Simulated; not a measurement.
# BaAlPb (built on the sites of a database entry of BaAlGe): phonons and vibrational spectra

Task: relax BaAlPb (built on the sites of a database entry of BaAlGe), then find its harmonic phonons.

Program: an electronic-structure code. Level of theory: DFT PBEsol, scalar-relativistic, plane waves, PAW. Results are calculated unless marked as measured.

The structure was built from a prototype and need not be the compound's stable phase.

## Step 1: Starting point

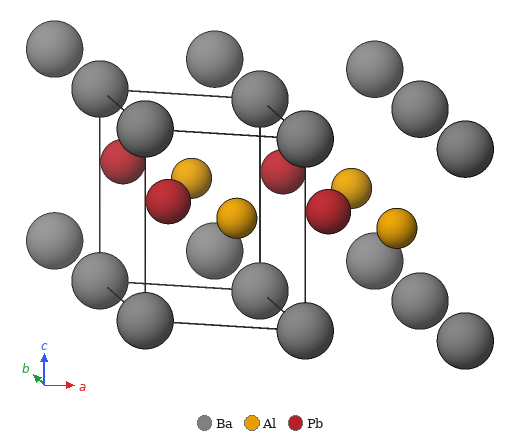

The cell as given, slightly off an axis (barium grey, aluminium orange, lead red). 2×2×1 cells are drawn. Some periodic images of atoms are drawn too.

## Step 2: Bringing the structure to rest

Harmonic phonons are second derivatives at a point where the forces vanish, and they are wanted at zero stress, so atoms and cell are relaxed first.

Input file input.yaml:

```yaml
crystal:
  lattice:
    - [4.46791, 0.0, 0.0]
    - [-2.23395, 3.86932, 0.0]
    - [0.0, 0.0, 5.36624]
  atoms:
    - { symbol: Ba, position: [0.0, 0.0, 0.0] }
    - { symbol: Al, position: [0.66666667, 0.33333333, 0.5] }
    - { symbol: Pb, position: [0.33333333, 0.66666667, 0.5] }
kpoints:
  mp_grid: { grid: [9, 9, 8] }
hamiltonian:
  xc: pbesol
scf:
  occupations: { method: gaussian, width: 0.1 }
output:
  forces: true
  stress: true
  eigenvalues: true
relax:
  adjacent_minimum: "off"
  f_tol: 0.005
  max_steps: 80
  cell: { stress_tol: 0.05 }
```

Run with:

```
$ dft run input.yaml --threads 8 --pin off --max-ram 14336MiB --backend cpu --events-out ev --progress --plain --runs-dir out
```

Numbers of over 12 decimals in the logs are rounded to 6 here.

The log of the run:

```text
Engine: dft, x86_64-unknown-linux-gnu
Pseudopotentials: kind: paw
Pseudopotential: Ba, paw, valence charge 10, recommended cutoff 420 eV (normal), Ba.paw
Pseudopotential: Al, paw, valence charge 3, recommended cutoff 420 eV (normal), Al.paw
Pseudopotential: Pb, paw, valence charge 14, recommended cutoff 420 eV (normal), Pb.paw
Functional definition: PBEsol
  exchange = pbesol_x
  correlation = pbesol_c
Crystal: 3 atoms, lattice volume = 92.770 Å³
Basis set: ecut = 420 eV, 1847 PW (Γ), exchange–correlation on 60×60×72 points (8 copies of the dense FFT grid, shifted against one another)
Bands: 18, of which v1, the nominal top of the filled ones, is band 14 counted from 1 (13 counted from 0)
Symmetry: 12 space group operations
Space group: P-6m2 (ITA 187), of the structure as read, at distance tolerance 4.5e-5 Å
k-points: 60 of 648 (time reversal used)
Non-local potential: Ba, projectors of the file, l = 0: 3, l = 1: 2, l = 2: 2, l = 3: 2
Non-local potential: Al, projectors of the file, l = 0: 2, l = 1: 2, l = 2: 1
Non-local potential: Pb, projectors of the file, l = 0: 2, l = 1: 2, l = 2: 2, l = 3: 2
PAW form: soft (Blöchl's): semilocal exchange-correlation on the pseudo side does not see the compensation charge
PAW frozen core: Ba, regenerated for the run's functional, and the local potential with it (the file was generated under x = pbe(κ = 0.804, μ = 0.219515), c = pbe(β = 0.066725))
PAW frozen core: Al, regenerated for the run's functional, and the local potential with it (the file was generated under x = pbe(κ = 0.804, μ = 0.219515), c = pbe(β = 0.066725))
PAW frozen core: Pb, regenerated for the run's functional, and the local potential with it (the file was generated under x = pbe(κ = 0.804, μ = 0.219515), c = pbe(β = 0.066725))
PAW one-centre angular grid: Ba, 194 points (default); XC on 64 Gauss nodes
PAW one-centre angular grid: Al, 110 points (default); XC on 64 Gauss nodes
PAW one-centre angular grid: Pb, 590 points (default); XC on 64 Gauss nodes
Initial density: superposition of atomic densities (neutral atoms: chi_scale 0, normalization atom), corrected by the library's trained network
Initial wavefunctions: pseudopotential atomic-orbital guess
Functional: x = pbesol(κ = 0.804, μ = 0.123457), c = pbesol(β = 0.046)
SCF iter   1: F=—  HF=-18142.905853 eV  |F-HF|=—  |Δ(HF+E_count)|=         —  Δρ=2.99e-3  dr2=2.66e-2  ethr=1.77e-3  ⟨swp⟩=7.9  Hψ=7098  notcnv=0
preconditioner: auto → Kerker (q_TF=auto, 2.221 Å⁻¹)  [metal: Δε(μ)=0.078 eV  Ē_g=13.704 eV  σ=0.100 eV  W_gap=0.42  n_scr=20 (ndim 8)  ℏωp=19.3 eV  f_vac=0.000  D(μ)=1.26/eV (n_scr^D=2)]
SCF iter   2: F=—  HF=-18142.900310 eV  |F-HF|=—  |Δ(HF+E_count)|=   5.54e-3  Δρ=2.11e-3  dr2=1.50e-2  ethr=9.87e-5  ⟨swp⟩=1.1  Hψ=1569  notcnv=0  defer=1
SCF iter   3: F=—  HF=-18142.896174 eV  |F-HF|=—  |Δ(HF+E_count)|=   4.14e-3  Δρ=7.11e-4  dr2=5.86e-4  ethr=5.56e-5  ⟨swp⟩=2.1  Hψ=1399  notcnv=0  defer=1
SCF iter   4: F=—  HF=-18142.896045 eV  |F-HF|=—  |Δ(HF+E_count)|=   1.30e-4  Δρ=2.25e-4  dr2=1.48e-4  ethr=2.17e-6  ⟨swp⟩=2.0  Hψ=1639  notcnv=0  defer=1
SCF iter   5: F=—  HF=-18142.896010 eV  |F-HF|=—  |Δ(HF+E_count)|=   3.44e-5  Δρ=8.26e-5  dr2=1.37e-5  ethr=5.48e-7  ⟨swp⟩=2.0  Hψ=1334  notcnv=0  defer=1
SCF iter   6: F=—  HF=-18142.896004 eV  |F-HF|=—  |Δ(HF+E_count)|=   5.73e-6  Δρ=1.56e-5  dr2=5.33e-7  ethr=5.07e-8  ⟨swp⟩=2.5  Hψ=1471  notcnv=0  defer=3
SCF iter   7: F=-18142.896004 eV  HF=-18142.896004 eV  |F-HF|=1.40e-8  |Δ(HF+E_count)|=   8.88e-9  Δρ=7.16e-6  dr2=5.98e-8  ethr=3.70e-10  ⟨swp⟩=7.8  Hψ=6409  notcnv=0
SCF 1 converged in 7 iterations: F = -18142.896004 eV  dr2 = 5.98e-8
  greatest PAW one-centre occupation: 0.975 electrons in one spin orbital (limit 2), on the Pb atom at site 2 (counted from 0), in its partial waves of l = 2
relax step   1: F+E_penalty+E_count = -18142.89600446 eV  Δ(F+E_penalty+E_count) = +0.000e0 eV  max|allowed force component| = 1.796e-16 eV/Å  Δτ_max = 0.0000 Å  P = +3.713 GPa  Ω = 92.770 Å³  (7 SCF iters, dr2 threshold 1.00e-7 eV, accepted)
Crystal: 3 atoms, lattice volume = 98.397 Å³
Basis set: ecut = 420 eV, 1907 PW (Γ), exchange–correlation on 60×60×72 points (8 copies of the dense FFT grid, shifted against one another)
Initial density: handed on by an earlier stage of this run
Initial wavefunctions: those handed on with the density
iter 1 solved again at ethr=6.32e-5 eV; its pass at ethr=3.10e-3 eV (dr2=1.71e-2 eV) is discarded
SCF iter   1: F=—  HF=-18143.107885 eV  |F-HF|=—  |Δ(HF+E_count)|=         —  Δρ=4.03e-3  dr2=1.79e-2  ethr=6.32e-5  ⟨swp⟩=2.0  Hψ=9375  notcnv=0
preconditioner: auto → Kerker (q_TF=auto, 2.199 Å⁻¹)  [metal: Δε(μ)=0.055 eV  Ē_g=13.711 eV  σ=0.100 eV  W_gap=0.29  n_scr=20 (ndim 8)  ℏωp=18.7 eV  f_vac=0.000  D(μ)=1.53/eV (n_scr^D=8)]
SCF iter   2: F=—  HF=-18143.103952 eV  |F-HF|=—  |Δ(HF+E_count)|=   3.93e-3  Δρ=2.42e-3  dr2=5.96e-3  ethr=6.32e-5  ⟨swp⟩=1.8  Hψ=1632  notcnv=0
SCF iter   3: F=—  HF=-18143.103269 eV  |F-HF|=—  |Δ(HF+E_count)|=   6.83e-4  Δρ=4.84e-4  dr2=2.72e-4  ethr=2.21e-5  ⟨swp⟩=2.6  Hψ=1892  notcnv=0
SCF iter   4: F=—  HF=-18143.103316 eV  |F-HF|=—  |Δ(HF+E_count)|=   4.69e-5  Δρ=1.44e-4  dr2=2.74e-5  ethr=1.01e-6  ⟨swp⟩=2.3  Hψ=1944  notcnv=0
SCF iter   5: F=—  HF=-18143.103316 eV  |F-HF|=—  |Δ(HF+E_count)|=   1.59e-7  Δρ=4.62e-5  dr2=3.49e-6  ethr=1.01e-7  ⟨swp⟩=2.1  Hψ=1799  notcnv=0
SCF iter   6: F=-18143.103316 eV  HF=-18143.103316 eV  |F-HF|=1.94e-8  |Δ(HF+E_count)|=   2.92e-7  Δρ=9.88e-6  dr2=1.90e-7  ethr=1.11e-9  ⟨swp⟩=7.0  Hψ=8013  notcnv=0
SCF 2 converged in 6 iterations: F = -18143.103316 eV  dr2 = 1.90e-7
  greatest PAW one-centre occupation: 0.976 electrons in one spin orbital (limit 2), on the Pb atom at site 2 (counted from 0), in its partial waves of l = 2
relax step   2: F+E_penalty+E_count = -18143.10331602 eV  Δ(F+E_penalty+E_count) = -2.073e-1 eV  max|allowed force component| = 8.558e-17 eV/Å  Δτ_max = 0.0000 Å  P = -0.017 GPa  Ω = 98.397 Å³  energy of the carried Pulay correction = -5.414e-4 eV  (6 SCF iters, dr2 threshold 3.00e-7 eV, accepted)
Crystal: 3 atoms, lattice volume = 97.944 Å³
iter 1 solved again at ethr=5.15e-6 eV; its pass at ethr=3.10e-3 eV (dr2=1.39e-3 eV) is discarded
SCF iter   1: F=—  HF=-18143.111707 eV  |F-HF|=—  |Δ(HF+E_count)|=         —  Δρ=7.70e-4  dr2=1.28e-3  ethr=5.15e-6  ⟨swp⟩=3.0  Hψ=8938  notcnv=0
preconditioner: auto → Kerker (q_TF=auto, 2.201 Å⁻¹)  [metal: Δε(μ)=0.046 eV  Ē_g=13.637 eV  σ=0.100 eV  W_gap=0.24  n_scr=20 (ndim 8)  ℏωp=18.8 eV  f_vac=0.000  D(μ)=1.60/eV (n_scr^D=8)]
SCF iter   2: F=—  HF=-18143.111486 eV  |F-HF|=—  |Δ(HF+E_count)|=   2.21e-4  Δρ=5.03e-4  dr2=6.34e-4  ethr=4.75e-6  ⟨swp⟩=1.1  Hψ=1084  notcnv=0
SCF iter   3: F=—  HF=-18143.111304 eV  |F-HF|=—  |Δ(HF+E_count)|=   1.82e-4  Δρ=8.84e-5  dr2=6.69e-6  ethr=2.35e-6  ⟨swp⟩=2.0  Hψ=1558  notcnv=0
SCF iter   4: F=—  HF=-18143.111351 eV  |F-HF|=—  |Δ(HF+E_count)|=   4.69e-5  Δρ=2.39e-5  dr2=1.83e-6  ethr=2.48e-8  ⟨swp⟩=2.4  Hψ=1969  notcnv=0
SCF iter   5: F=-18143.111350 eV  HF=-18143.111350 eV  |F-HF|=2.80e-10  |Δ(HF+E_count)|=   4.04e-7  Δρ=5.97e-6  dr2=2.90e-8  ethr=1.11e-9  ⟨swp⟩=7.8  Hψ=8078  notcnv=0
SCF 3 converged in 5 iterations: F = -18143.111350 eV  dr2 = 2.90e-8
relax step   3: F+E_penalty+E_count = -18143.11135048 eV  Δ(F+E_penalty+E_count) = -8.034e-3 eV  max|allowed force component| = 1.276e-16 eV/Å  Δτ_max = 0.0000 Å  P = -0.077 GPa  Ω = 97.944 Å³  energy of the carried Pulay correction = -4.952e-4 eV  (5 SCF iters, dr2 threshold 3.00e-7 eV, accepted)
[...]
relax step   4: F+E_penalty+E_count = -18143.11216157 eV  Δ(F+E_penalty+E_count) = -8.111e-4 eV  max|allowed force component| = 1.002e-16 eV/Å  Δτ_max = 0.0000 Å  P = -0.012 GPa  Ω = 97.546 Å³  energy of the carried Pulay correction = -4.559e-4 eV  (5 SCF iters, dr2 threshold 2.51e-7 eV, accepted)
Basis set: ecut = 420 eV, 1907 PW (Γ), exchange–correlation on 64×64×72 points (8 copies of the dense FFT grid, shifted against one another)
Initial wavefunctions: pseudopotential atomic-orbital guess (no wavefunctions were taken with the density)
iter 1 solved again at ethr=6.40e-7 eV; its pass at ethr=3.10e-3 eV (dr2=1.73e-4 eV) is discarded
SCF iter   1: F=—  HF=-18143.113195 eV  |F-HF|=—  |Δ(HF+E_count)|=         —  Δρ=6.98e-5  dr2=6.62e-7  ethr=6.40e-7  ⟨swp⟩=3.2  Hψ=9625  notcnv=0
preconditioner: auto → Kerker (q_TF=auto, 2.203 Å⁻¹)  [metal: Δε(μ)=0.024 eV  Ē_g=13.649 eV  σ=0.100 eV  W_gap=0.13  n_scr=20 (ndim 8)  ℏωp=18.8 eV  f_vac=0.000  D(μ)=1.63/eV (n_scr^D=8)]
SCF iter   2: F=—  HF=-18143.113203 eV  |F-HF|=—  |Δ(HF+E_count)|=   7.99e-6  Δρ=3.63e-5  dr2=1.66e-7  ethr=2.45e-9  ⟨swp⟩=2.0  Hψ=1853  notcnv=0
SCF iter   3: F=—  HF=-18143.113204 eV  |F-HF|=—  |Δ(HF+E_count)|=   6.53e-7  Δρ=4.31e-6  dr2=5.40e-9  ethr=6.13e-10  ⟨swp⟩=2.9  Hψ=1918  notcnv=0
SCF iter   4: F=—  HF=-18143.113204 eV  |F-HF|=—  |Δ(HF+E_count)|=   7.82e-9  Δρ=5.57e-7  dr2=7.83e-10  ethr=2.00e-11  ⟨swp⟩=2.9  Hψ=1757  notcnv=0
SCF iter   5: F=—  HF=-18143.113204 eV  |F-HF|=—  |Δ(HF+E_count)|=  1.35e-10  Δρ=1.48e-7  dr2=5.41e-11  ethr=2.90e-12  ⟨swp⟩=2.6  Hψ=1638  notcnv=0
SCF iter   6: F=-18143.113204 eV  HF=-18143.113204 eV  |F-HF|=3.64e-12  |Δ(HF+E_count)|=  1.09e-11  Δρ=2.93e-8  dr2=1.16e-12  ethr=1.00e-12  ⟨swp⟩=6.9  Hψ=6105  notcnv=0
SCF 5 converged in 6 iterations: F = -18143.113204 eV  dr2 = 1.16e-12
relax step   5: F+E_penalty+E_count = -18143.11320380 eV  Δ(F+E_penalty+E_count) = -1.042e-3 eV  max|allowed force component| = 1.068e-16 eV/Å  Δτ_max = 0.0000 Å  P = -0.001 GPa  Ω = 97.546 Å³  stress off target by 1.72e-2 GPa  SCF on the basis re-selected at this cell (its energy is not comparable with the rows above)  (6 SCF iters)
basis re-selected at this cell: Δ(F+E_penalty+E_count) = -1.042e-3 eV, ΔP = +0.011 GPa vs the last step (what re-selecting the basis moved, of the pressure what is left beyond the Pulay correction that the steps carried, after the strain that the cell walked since its last selection, with what the two solves' SCF thresholds leave and, on support functions, any second-order correction that the steps lacked; it is no measure of the basis error at this ecutwfc). The dense FFT grid was sized anew with the basis: this SCF ran on 32×32×36 points, the steps before it on 30×30×36, so part of this shift can come from that change (see relax.cell in the input reference). [rest of the remark cut]
SCF converged after 6 iterations
Free energy (F): -18143.113204 eV
Harris-Foulkes:  -18143.113204 eV  (|F-HF|=3.64e-12)
Internal energy: -18143.105058 eV  (E = F + TS)
E sigma→0 (E₀):  -18143.109131 eV
Entropy (-TS):   -0.008145 eV (-2.715 meV/atom)
Fermi energy:    8.323786 eV
--- Per-component energies (eV) ---
  E_band       = -114.000780
  E_kinetic    = 482.751346
  E_local      = -1630.395740  (includes V_loc(G=0)·N_el)
  E_nonlocal   = 420.417631
  E_hartree    = 646.207265
  E_xc         = -423.750462
  E_vxc        = -295.921953  (∫ρ·V_xc dr)
  E_paw        = -15855.042831  (= ΣΔE_a)
  E_vpaw       = -383.266636  (= ΣTr[D̂ρ^β])
  E_aug_tail   = 0.000043  (compensation charges beyond the density's cutoff)
  E_ewald      = -1783.524998
  E_core_change = 0.232689  (= ΣΔE_core)
  E_smearing   = -0.008145  (= −TS)
  E_closure    = -0.000000  (closes the sum)
  Σ components = -18143.113204   (vs F -18143.113204, Δ=0.00e0)
--- Forces (eV/Å), atoms counted from 1 ---
  atom   1  Ba     0.00000000    -0.00000000     0.00000000
  atom   2  Al    -0.00000000     0.00000000     0.00000000
  atom   3  Pb     0.00000000    -0.00000000     0.00000000
  max |Σ_I F_I| component: 1.24e-16 eV/Å
--- Stress (GPa, compression-positive) ---
        0.006650      -0.000000       0.000000
       -0.000000       0.006650       0.000000
        0.000000       0.000000      -0.017181
  P = ⅓ Tr σ = -0.0013 GPa (-0.013 kbar)
--- Band table (eV; the first three rows and the last of 60) ---
  k-point 0: bands = [... 10 lower, 7.0882, 7.1621, 7.1621, 7.3046, 8.4671, 10.8542, 10.8542, 11.6060]
  k-point 1: bands = [... 10 lower, 6.5710, 7.2131, 7.2131, 7.3432, 8.9511, 10.3581, 10.3581, 11.7547]
  k-point 2: bands = [... 10 lower, 5.7767, 7.3477, 7.3477, 7.4622, 9.7511, 9.8113, 9.8113, 11.1316]
  k-point 59: bands = [... 10 lower, 2.7310, 5.5956, 7.2184, 7.8002, 10.8180, 11.1337, 11.8683, 12.4775]
--- Relaxed structure (4 steps of the walk, 4 accepted, 1 SCFs on fresh bases) ---
  F+E_penalty+E_count = -18143.11320380 eV   max|allowed force component| = 1.068e-16 eV/Å   (the final SCF, on the basis selected at the relaxed cell)
  cell:  # Å, volume = 97.5464 Å³
    - [4.721050, -3.0503086204628707e-6, 0.0]
    - [-2.360522, 4.088551, 0.0]
    - [0.0, 0.0, 5.053630]
  atoms:
    - { symbol: Ba, position: [0, 0, 0.0] }
    - { symbol: Al, position: [0.666667, 0.333333, 0.500000] }
    - { symbol: Pb, position: [0.333333, 0.666667, 0.500000] }
```

Run time: 5.5 s. Hardware: 8 threads of Intel Xeon 6975P-C (Granite Rapids), shared host; peak memory 0.58 GiB; 39 s of CPU time.

Step by step:

```csv
step,energy less that of the first step (eV),largest force component (eV/Å),pressure (GPa),volume (Å³)
1,0.0000,0.0000,3.71,92.77
2,-0.2073,0.0000,-0.02,98.40
3,-0.2153,0.0000,-0.08,97.94
4,-0.2162,0.0000,-0.01,97.55
5*,-0.2172,0.0000,0.00,97.55
```

Relaxation steps marked * repeat the geometry before them on a plane-wave basis chosen anew for their cell, so energy and pressure can jump there.

The run keeps the 12 symmetry operations that it works with, so distortions that break them were not tested.

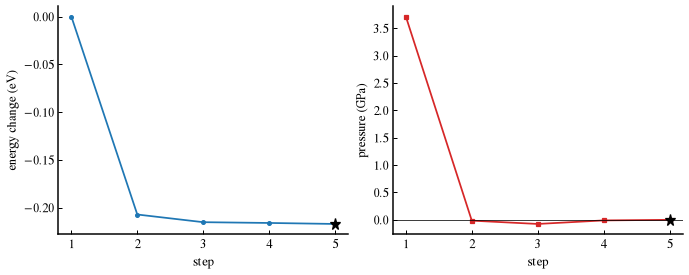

Energy and pressure along the relaxation. Stars mark steps on a basis chosen anew.

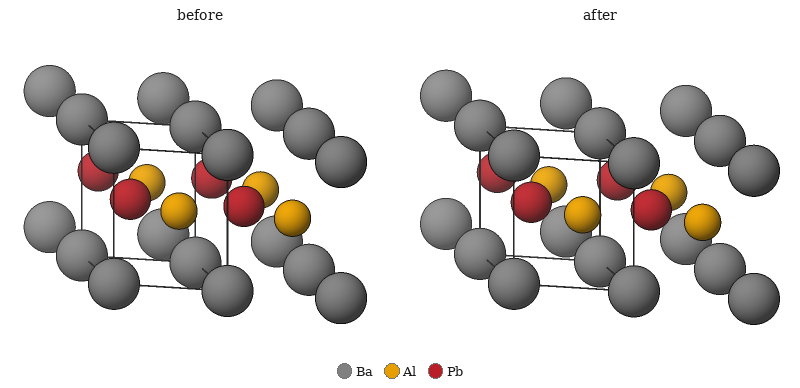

Before and after, at one scale.

```csv
"conventional cell, symmetrised",before,after,change
a (Å),4.468,4.721,+5.7 %
b (Å),4.468,4.721,+5.7 %
c (Å),5.366,5.054,-5.8 %
volume (Å³/atom),30.92,32.52,+5.1 %
```

The relaxed structure:

```xyz
3
Lattice="4.7211 0.0000 0.0000 -2.3605 4.0886 0.0000 0.0000 0.0000 5.0536" Properties=species:S:1:pos:R:3 pbc="T T T"
Ba    0.0000    0.0000    0.0000
Al    2.3605    1.3628    2.5268
Pb    0.0000    2.7257    2.5268
```

Numbers from this step:

```
pressure          : -0.001293 GPa
volume per atom   : 32.52 Å³
gap on the k-mesh : 0 eV
```

In this step the volume went from 30.92 to 32.52 Å³/atom.

## Step 3: Relaxing to small forces for the phonons

Phonons need a cell at rest on their own settings, so the relaxation is repeated with tight tolerances on forces and stress on the k mesh and occupations of the first response run.

Input file input.yaml:

```yaml
crystal:
  lattice:
    - [4.7210502334, -3.0503e-06, 0.0]
    - [-2.3605224751, 4.0885509598, 0.0]
    - [0.0, 0.0, 5.0536299957]
  atoms:
    - { symbol: Ba, position: [0.0, 0.0, 0.0] }
    - { symbol: Al, position: [0.6666666667, 0.3333333333, 0.5] }
    - { symbol: Pb, position: [0.3333333333, 0.6666666667, 0.5] }
kpoints:
  mp_grid: { grid: [10, 10, 8] }
hamiltonian:
  xc: pbesol
scf:
  occupations: { method: methfessel_paxton, width: 0.15 }
output:
  forces: true
  stress: true
  eigenvalues: true
relax:
  adjacent_minimum: "off"
  f_tol: 0.001
  max_steps: 60
  cell: { stress_tol: 0.01 }
```

The log of the run:

```text
[...]
Crystal: 3 atoms, lattice volume = 97.546 Å³
Basis set: ecut = 420 eV, 1907 PW (Γ), exchange–correlation on 64×64×72 points (8 copies of the dense FFT grid, shifted against one another)
Bands: 18, of which v1, the nominal top of the filled ones, is band 14 counted from 1 (13 counted from 0)
Symmetry: 12 space group operations
[...]
k-points: 70 of 800 (time reversal used)
[...]
--- Relaxed structure (3 steps of the walk, 3 accepted, 1 SCFs on fresh bases) ---
[...]
cell:  # Å, volume = 97.4304 Å³
    - [4.722008, -3.0508971431379264e-6, 0.0]
    - [-2.361001, 4.089380, 0.0]
    - [0.0, 0.0, 5.045571]
  atoms:
    - { symbol: Ba, position: [0, 0, 0.0] }
    - { symbol: Al, position: [0.666667, 0.333333, 0.5] }
    - { symbol: Pb, position: [0.333333, 0.666667, 0.5] }
[key lines of the parts left out:]
SCF converged after 5 iterations
Free energy (F): -18143.105923 eV
Fermi energy:    8.304434 eV
P = ⅓ Tr σ = -0.0006 GPa (-0.006 kbar)
```

Elapsed: 4.5 s, on 8 threads; peak memory 0.6 GiB.

Step by step:

```csv
step,energy less that of the first step (eV),largest force component (eV/Å),pressure (GPa),volume (Å³)
1,0.0000,0.0000,-0.03,97.55
2,0.0000,0.0000,-0.01,97.47
3,0.0000,0.0000,0.00,97.43
4*,0.0000,0.0000,0.00,97.43
```

Relaxation steps marked * repeat the geometry before them on a plane-wave basis chosen anew for their cell, so energy and pressure can jump there.

The run keeps the 12 symmetry operations that it works with, so distortions that break them were not tested.

```csv
"conventional cell, symmetrised",before,after,change
a (Å),4.721,4.722,+0.0 %
b (Å),4.721,4.722,+0.0 %
c (Å),5.054,5.046,-0.2 %
volume (Å³/atom),32.52,32.48,-0.1 %
```

Final coordinates:

```
Ba Al Pb
1.0
     4.72201    0.00000    0.00000
    -2.36100    4.08938    0.00000
     0.00000    0.00000    5.04557
Ba Al Pb
1 1 1
Direct
  0.00000 0.00000 0.00000
  0.66667 0.33333 0.50000
  0.33333 0.66667 0.50000
```

This step gave:

* pressure: -5.71e-4 GPa
* volume per atom: 32.48 Å³

The forces vanish by symmetry and the pressure is -0.001 GPa, within the tolerances set. The cell now holds 32.48 Å³/atom.

(Continued in part 2 of 2.)

[Logs are printed without paths, hosts, clocks, repeated set-up lines and the standing remarks that a program may print on its own settings, such as how far it seeks lower states.]

[Hosts, paths, dates, database ids (printed as entryN), source tags and the programs' standing remarks are cut or masked in the printed files.]
